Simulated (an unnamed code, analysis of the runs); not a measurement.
# A homologous series of junctions, from (CH2)3 chain with thiolate ends, between Au (111) faces with adatoms, part 2 of 4

Aim: the decay constant of the conductance with molecular length.

unnamed code; DFT PBE, plane waves, PAW; relaxation of a junction, electrodes held but for their tips (the session's first sound run).

So far. Step 2 (Relaxation of the scattering region, 85 atoms, molecule …): The largest force component on a free atom ends at 0.021 eV/Å, under the limit of 0.05. The apex atoms end 8.16 Å apart, and their nearest bridge atoms lie at 2.28 Å (Au–S) and 2.27 Å (Au–S).

### Step 3. Transmission, 85 atoms, molecule alkane C3, thiolate ends, units 3

This step: DFT PBE, plane waves, PAW; transmission of a junction between electrodes (unnamed code).

The cell is now read as a scatterer between two semi-infinite leads, named by two sites one period apart. The scattering states in its self-consistent potential are matched to the leads' states at each energy. A mesh across the current samples the surface zone of the faces.

input.yaml

```yaml
crystal:
  lattice:
    - [8.8246926292, 0.0, 0.0]
    - [4.4123463146, 7.6424079975, 0.0]
    - [0.0, 0.0, 29.3259163328]
  atoms:
    - { symbol: Au, position: [0.722222222, 0.722222222, 0.0] }
    - { symbol: Au, position: [0.722222222, 0.055555556, 0.0] }
    - { symbol: Au, position: [0.722222222, 0.388888889, 0.0] }
    - { symbol: Au, position: [0.055555556, 0.722222222, 0.0] }
    - { symbol: Au, position: [0.055555556, 0.055555556, 0.0] }
    - { symbol: Au, position: [0.055555556, 0.388888889, 0.0] }
    - { symbol: Au, position: [0.388888889, 0.722222222, 0.0] }
    - { symbol: Au, position: [0.388888889, 0.055555556, 0.0] }
    - { symbol: Au, position: [0.388888889, 0.388888889, 0.0] }
    - { symbol: Au, position: [0.833333333, 0.833333333, 0.081899474] }
    - { symbol: Au, position: [0.833333333, 0.166666667, 0.081899474] }
    - { symbol: Au, position: [0.833333333, 0.5, 0.081899474] }
    - { symbol: Au, position: [0.166666667, 0.833333333, 0.081899474] }
    - { symbol: Au, position: [0.166666667, 0.166666667, 0.081899474] }
    - { symbol: Au, position: [0.166666667, 0.5, 0.081899474] }
    - { symbol: Au, position: [0.5, 0.833333333, 0.081899474] }
    - { symbol: Au, position: [0.5, 0.166666667, 0.081899474] }
    - { symbol: Au, position: [0.5, 0.5, 0.081899474] }
    - { symbol: Au, position: [0.944444444, 0.944444444, 0.163798948] }
    - { symbol: Au, position: [0.944444444, 0.277777778, 0.163798948] }
    - { symbol: Au, position: [0.944444444, 0.611111111, 0.163798948] }
    - { symbol: Au, position: [0.277777778, 0.944444444, 0.163798948] }
    - { symbol: Au, position: [0.277777778, 0.277777778, 0.163798948] }
    - { symbol: Au, position: [0.277777778, 0.611111111, 0.163798948] }
    - { symbol: Au, position: [0.611111111, 0.944444444, 0.163798948] }
    - { symbol: Au, position: [0.611111111, 0.277777778, 0.163798948] }
    - { symbol: Au, position: [0.611111111, 0.611111111, 0.163798948] }
    - { symbol: Au, position: [0.055555556, 0.055555556, 0.245698422] }
    - { symbol: Au, position: [0.055555556, 0.388888889, 0.245698422] }
    - { symbol: Au, position: [0.055555556, 0.722222222, 0.245698422] }
    - { symbol: Au, position: [0.388888889, 0.055555556, 0.245698422] }
    - { symbol: Au, position: [0.388888889, 0.388888889, 0.245698422] }
    - { symbol: Au, position: [0.388888889, 0.722222222, 0.245698422] }
    - { symbol: Au, position: [0.722222222, 0.055555556, 0.245698422] }
    - { symbol: Au, position: [0.722222222, 0.388888889, 0.245698422] }
    - { symbol: Au, position: [0.722222222, 0.722222222, 0.245698422] }
    - { symbol: Au, position: [0.490735827, 0.4992295693, 0.3200954147] }
    - { symbol: S, position: [0.4560677149, 0.3882119044, 0.3869926708] }
    - { symbol: C, position: [0.6754315014, 0.2476001048, 0.4108699327] }
    - { symbol: C, position: [0.7158573015, 0.3354692541, 0.4502854432] }
    - { symbol: C, position: [0.5864226707, 0.3790171323, 0.4895072037] }
    - { symbol: S, position: [0.6089683525, 0.523174741, 0.5300277002] }
    - { symbol: H, position: [0.6768142749, 0.1283786276, 0.4224987096] }
    - { symbol: H, position: [0.7730368816, 0.2098202789, 0.3837008316] }
    - { symbol: H, position: [0.7102523675, 0.4557471286, 0.4378113132] }
    - { symbol: H, position: [0.8502967798, 0.2480718156, 0.4623769952] }
    - { symbol: H, position: [0.4516106212, 0.4478497095, 0.4762142419] }
    - { symbol: H, position: [0.6077471569, 0.259615929, 0.5068032297] }
    - { symbol: Au, position: [0.4993071782, 0.5007673589, 0.598249283] }
    - { symbol: Au, position: [0.277777778, 0.277777778, 0.672402104] }
    - { symbol: Au, position: [0.277777778, 0.611111111, 0.672402104] }
    - { symbol: Au, position: [0.277777778, 0.944444444, 0.672402104] }
    - { symbol: Au, position: [0.611111111, 0.277777778, 0.672402104] }
    - { symbol: Au, position: [0.611111111, 0.611111111, 0.672402104] }
    - { symbol: Au, position: [0.611111111, 0.944444444, 0.672402104] }
    - { symbol: Au, position: [0.944444444, 0.277777778, 0.672402104] }
    - { symbol: Au, position: [0.944444444, 0.611111111, 0.672402104] }
    - { symbol: Au, position: [0.944444444, 0.944444444, 0.672402104] }
    - { symbol: Au, position: [0.388888889, 0.388888889, 0.754301578] }
    - { symbol: Au, position: [0.388888889, 0.722222222, 0.754301578] }
    - { symbol: Au, position: [0.388888889, 0.055555556, 0.754301578] }
    - { symbol: Au, position: [0.722222222, 0.388888889, 0.754301578] }
    - { symbol: Au, position: [0.722222222, 0.722222222, 0.754301578] }
    - { symbol: Au, position: [0.722222222, 0.055555556, 0.754301578] }
    - { symbol: Au, position: [0.055555556, 0.388888889, 0.754301578] }
    - { symbol: Au, position: [0.055555556, 0.722222222, 0.754301578] }
    - { symbol: Au, position: [0.055555556, 0.055555556, 0.754301578] }
    - { symbol: Au, position: [0.5, 0.5, 0.836201052] }
    - { symbol: Au, position: [0.5, 0.833333333, 0.836201052] }
    - { symbol: Au, position: [0.5, 0.166666667, 0.836201052] }
    - { symbol: Au, position: [0.833333333, 0.5, 0.836201052] }
    - { symbol: Au, position: [0.833333333, 0.833333333, 0.836201052] }
    - { symbol: Au, position: [0.833333333, 0.166666667, 0.836201052] }
    - { symbol: Au, position: [0.166666667, 0.5, 0.836201052] }
    - { symbol: Au, position: [0.166666667, 0.833333333, 0.836201052] }
    - { symbol: Au, position: [0.166666667, 0.166666667, 0.836201052] }
    - { symbol: Au, position: [0.611111111, 0.611111111, 0.918100526] }
    - { symbol: Au, position: [0.611111111, 0.944444444, 0.918100526] }
    - { symbol: Au, position: [0.611111111, 0.277777778, 0.918100526] }
    - { symbol: Au, position: [0.944444444, 0.611111111, 0.918100526] }
    - { symbol: Au, position: [0.944444444, 0.944444444, 0.918100526] }
    - { symbol: Au, position: [0.944444444, 0.277777778, 0.918100526] }
    - { symbol: Au, position: [0.277777778, 0.611111111, 0.918100526] }
    - { symbol: Au, position: [0.277777778, 0.944444444, 0.918100526] }
    - { symbol: Au, position: [0.277777778, 0.277777778, 0.918100526] }
kpoints:
  mp_grid: { grid: [4, 4, 1] }
scf:
  occupations: { method: fermi_dirac, width: 0.1 }
hamiltonian:
  xc: pbe
output:
  transmission: { leads: [[76, 0]], e_range: [-0.7, 0.7], de: 0.035, kmesh: [4, 4] }
  dos: { projected: true, e_range: [-5, 4] }
  write_potential: true
  write_density: true
  volumetric_format: npy
```

Command:

```
$ dft run input.yaml --threads 16 --pin off --max-ram 61440MiB --backend cuda --events-out ev --progress --plain --runs-dir out --max-vram 78GiB
```

Numbers of over 12 decimals in the logs are rounded to 6 here.

The program printed:

```text
[...]
Crystal: 85 atoms, lattice volume = 1977.796 Å³
Basis set: ecut = 420 eV, 38733 PW (Γ)
Bands: 862, of which v1, the nominal top of the filled ones, is band 718 counted from 1 (717 counted from 0)
Symmetry: 1 space group operations
[...]
k-points: 10 of 16 (time reversal used)
[...]
SCF iter   1: F=—  HF=-975697.805848 eV  |F-HF|=—  |Δ(HF+E_count)|=         —  Δρ=4.80e-3  dr2=2.23e1  ethr=1.77e-3  ⟨swp⟩=5.6  Hψ=31569  notcnv=0  defer=783
[...]
SCF iter   6: F=—  HF=-975697.252848 eV  |F-HF|=—  |Δ(HF+E_count)|=   1.18e-2  Δρ=8.10e-5  dr2=7.75e-4  ethr=2.73e-7  ⟨swp⟩=2.0  Hψ=11764  notcnv=0  defer=988
[...]
SCF iter   8: F=—  HF=-975697.241745 eV  |F-HF|=—  |Δ(HF+E_count)|=   2.38e-2  Δρ=8.69e-6  dr2=2.66e-6  ethr=1.35e-9  ⟨swp⟩=2.0  Hψ=12113  notcnv=0  defer=988
[...]
SCF iter  10: F=-975697.241745 eV  HF=-975697.241745 eV  |F-HF|=1.91e-8  |Δ(HF+E_count)|=   6.48e-8  Δρ=9.42e-7  dr2=2.97e-8  ethr=6.96e-12  ⟨swp⟩=13.6  Hψ=40187  notcnv=0
SCF 1 converged in 10 iterations: F = -975697.241745 eV  dr2 = 2.97e-8
[...]
transmission: 46 of 460 steps passed
transmission: 104 of 460 steps passed
[...]
transmission: 414 of 460 steps passed
[...]
SCF converged after 10 iterations
[...]
--- Transmission ---
  basis      : 595 plane waves across, 46 finite elements along
  points     : 10, standing for a mesh of 4 x 4
  on the GPU : 10 of these points
  filling    : by the input's occupations and mesh, since the crystals that have channels conduct as metals do. If one of these is a semiconductor, that mesh has misplaced its level
  energies   : 41 from -0.700000 to 0.700000 eV about the Fermi level, 0.035000 eV apart; the leads are filled to 0.000000 eV, and channels, transmission and decay are at 0.000000 eV
  crystal 0  : Au9, at the sites [76, 0], period 2.4018 Å, over 19.21 Å; its Hamiltonian steps by up to 22.8 meV
    offset         : up to 0.0000 Å between an atom of the period and one for which it stands
    filled         : 4.4 meV over the level at which it is neutral
    channels       : 7.687500e0 a spin
    conductance    : 8.8267e14 S/m² at 300 K; may be off by some 0.0 % by where its bands' edges are placed, 11.4 % from the k-mesh, 0.0 % from the distance to neutral
  junction   : crystal 0 to crystal 0, -0.50 to 26.42 Å
    transmission   : 8.195751e-2 a spin
    conductance    : 1.0141e13 S/m² at 300 K (1.0457e13 on every other point, 1.0116e13 on every other energy)
    error estimate : 0.2 % from the energy spacing and 1.6 % from band edges of the leads and from resonances (wavevectors taken as independent; lower de), 19.9 % from the k-mesh, 46.6 % from the steps of its leads' Hamiltonians or their offsets (lay more layers), 3.3 % from the distance to neutral
    resistance     : 9.7473e-2 Ω µm² beyond half of each lead's own
```

Wall time 3.2 min (1 × NVIDIA GB200 with 16 threads of Arm Neoverse V2, shared host); peak memory 18 GiB; 25 min of CPU time.

Reading the cycles: dr2 is the Hartree energy of the density residual (eV), the measure of convergence; HF is the Harris–Foulkes estimate of the energy, which meets the free energy F at convergence.

This step gave:

* energy at zero smearing: -975696.7353 eV
* transmission at the energy nearest the Fermi level, one spin: 0.08196
* step of the lead's Hamiltonian: 22.8 meV
* conductance of the junction: 0.08827 G₀
* conductance of the bulk lead, a 3×3 cell, mean over the mesh: 7.683 G₀
* channels of the bulk lead, one spin, mean over the mesh: 7.688

Table of transmission, one spin by energy, zero at the Fermi level:

| energy (eV) | transmission, one spin |
| --- | --- |
| -0.700 | 0.182 |
| -0.595 | 0.652 |
| -0.525 | 0.96 |
| -0.490 | 0.912 |
| -0.385 | 0.929 |
| -0.350 | 0.980 |
| -0.315 | 0.957 |
| -0.210 | 0.452 |
| -0.105 | 0.185 |
| 0.000 | 0.0820 |
| 0.105 | 0.0423 |
| 0.210 | 0.0234 |
| 0.315 | 0.0232 |
| 0.385 | 0.0484 |
| 0.490 | 0.00858 |
| 0.595 | 0.00589 |
| 0.700 | 0.00462 |

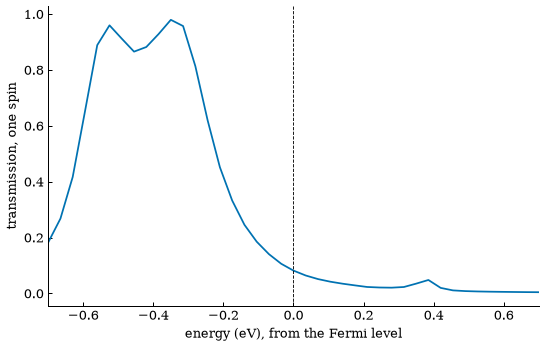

Transmission, one spin against energy.

The open channels of the lead, one spin by energy, zero at the Fermi level:

| energy (eV) | open channels of the lead, one spin |
| --- | --- |
| -0.700 | 5.81 |
| -0.595 | 5.81 |
| -0.490 | 5.81 |
| -0.385 | 6.56 |
| -0.315 | 7.31 |
| -0.210 | 7.69 |
| -0.105 | 7.69 |
| 0.000 | 7.69 |
| 0.105 | 7.69 |
| 0.210 | 7.31 |
| 0.315 | 7.31 |
| 0.385 | 7.31 |
| 0.490 | 7.31 |
| 0.595 | 7.31 |
| 0.700 | 7.31 |

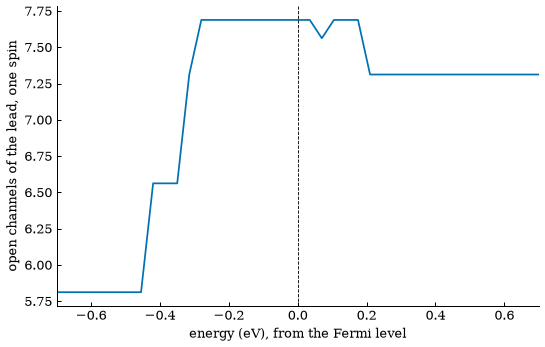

Open channels of the lead, one spin against energy.

The planar mean of the electrostatic potential energy, less the Fermi level oscillates, so the rows of the table below give means over windows of 2.5 Å about each position, cut where the curve ends. Its maxima inside the range that stand out by 2 % of the span (Å: eV): 1.2: 0.905, 3.7: 0.854, 5.9: 0.528, 10.4: 4.49, 16.6: 4.61, 21.0: 0.909, 23.3: 0.931, 25.8: 0.780, 28.0: 0.628. Its minima: 2.5: -16.0, 4.7: -16.0, 7.2: -16.0, 11.7: 2.85, 19.6: -15.9, 22.1: -16.2, 24.5: -16.2, 27.0: -16.2.

The planar mean of the electrostatic potential energy, less the Fermi level by z; means over each step:

| z (Å) | planar mean of the electrostatic potential energy, less the Fermi level (eV) |
| --- | --- |
| 0.0 | -7.50 |
| 2.5 | -7.50 |
| 5.0 | -7.54 |
| 7.5 | -6.81 |
| 10.0 | 3.48 |
| 12.5 | 3.29 |
| 15.0 | 3.67 |
| 17.5 | 3.23 |
| 20.0 | -7.36 |
| 22.5 | -7.67 |
| 25.0 | -7.73 |
| 27.5 | -7.82 |

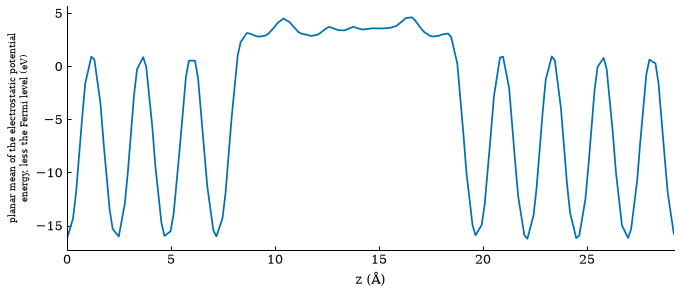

Planar mean of the electrostatic potential energy, less the Fermi level, plotted against z.

By hand: the program gives 1.0141 × 10^13 S/m² over the cell's cross-section of 67.44 Å² = 6.744 × 10^-19 m², so one cell conducts 6.839 × 10^-6 S. Divided by G0 = 2e²/h = 7.748 × 10^-5 S this is 0.0883 G0, a resistance of 146 kΩ.

The conductance is 0.0883 G₀. The value hangs on where a semilocal functional puts the molecule's levels, which is known only roughly. This chain holds gauche bonds, so it is not the stretched conformer. The lead's Hamiltonian steps by 22.8 meV, which the program lets pass, though it counts in the error estimate. The largest term of the program's error estimate is 47 %, from the steps of its leads' Hamiltonians or their offsets.

### Step 4. Landauer integrals, 85 atoms

This step: Landauer integrals over the computed T(E), interpolated linearly between its energies (analysis of the runs above).

Conductance and thermopower are moments of T(E) over the thermal window; sliding the window along E stands for a gate that leaves T(E) rigid.

This step gave:

```
conductance at 300 K, interpolated from T(E) : 0.08898 G₀
thermopower at 300 K                         : 55.75 μV/K
Lorenz number over L0                        : 1.119
```

T(E) held rigid; rough near sharp steps of T(E). Conductance at 300 K against shift of the leads' level:

| shift of the leads' level (eV) | conductance at 300 K (G₀) |
| --- | --- |
| -0.350 | 0.923 |
| -0.300 | 0.839 |
| -0.250 | 0.649 |
| -0.200 | 0.447 |
| -0.150 | 0.294 |
| -0.100 | 0.195 |
| -0.050 | 0.130 |
| 0.000 | 0.0890 |
| 0.050 | 0.0627 |
| 0.100 | 0.0459 |
| 0.150 | 0.0346 |
| 0.200 | 0.027 |
| 0.250 | 0.0236 |
| 0.300 | 0.0255 |
| 0.350 | 0.0316 |

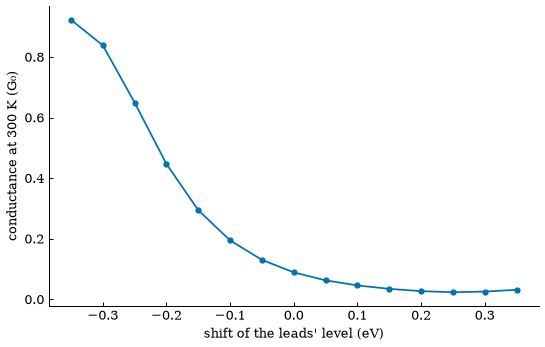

Conductance at 300 K against shift of the leads' level.

T(E) held rigid; rough near sharp steps of T(E). Thermopower at 300 K against shift of the leads' level:

| shift of the leads' level (eV) | thermopower at 300 K (μV/K) |
| --- | --- |
| -0.350 | 5.38 |
| -0.300 | 24.2 |
| -0.250 | 44.7 |
| -0.200 | 57.9 |
| -0.150 | 62.3 |
| -0.100 | 61.6 |
| -0.050 | 59.5 |
| 0.000 | 55.8 |
| 0.050 | 50.4 |
| 0.100 | 44.8 |
| 0.150 | 40.0 |
| 0.200 | 30.4 |
| 0.250 | 5.51 |
| 0.300 | -22.8 |
| 0.350 | -12.3 |

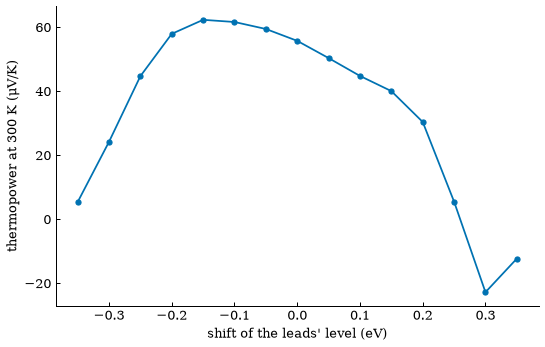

Thermopower at 300 K, plotted against shift of the leads' level.

The two levels move by half the bias each and T(E) is held rigid. Table of current from the zero-bias T(E) by bias:

| bias (V) | current from the zero-bias T(E) (μA) |
| --- | --- |
| 0.000 | 0 |
| 0.100 | 0.709 |
| 0.200 | 1.54 |
| 0.300 | 2.62 |
| 0.400 | 4.16 |
| 0.500 | 6.37 |
| 0.600 | 9.37 |
| 0.700 | 12.9 |
| 0.800 | 16.6 |

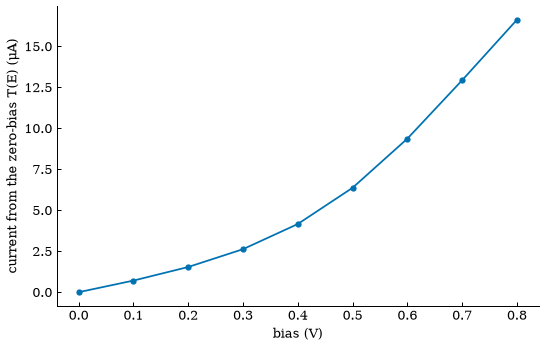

Current from the zero-bias T(E) against bias.

By hand, Mott's formula: S = −(π²k²T/3e) d ln T/dE, and π²k²T/3e = 7.33 μV/K × eV at 300 K. The computed T is 0.141 at -0.070 eV and 0.0516 at +0.070 eV, so d ln T/dE ≈ -7.17 per eV and S ≈ 52.6 μV/K, against 55.8 from the integrals.

The thermopower is 55.8 μV/K. The Lorenz ratio is 1.12, where the Wiedemann-Franz law gives 1. These values rest on a semilocal level alignment and on the mesh across the current. Moving the level by up to 0.1 eV either way gives 45 to 62 μV/K.

(Part 2 of 4 ends here.)

[Logs are printed without paths, hosts, clocks, repeated set-up lines and the standing remarks that a program may print on its own settings, such as how far it seeks lower states.]

[Hosts, paths, dates, database ids (printed as entryN), source tags and the programs' standing remarks are cut or masked in the printed files.]
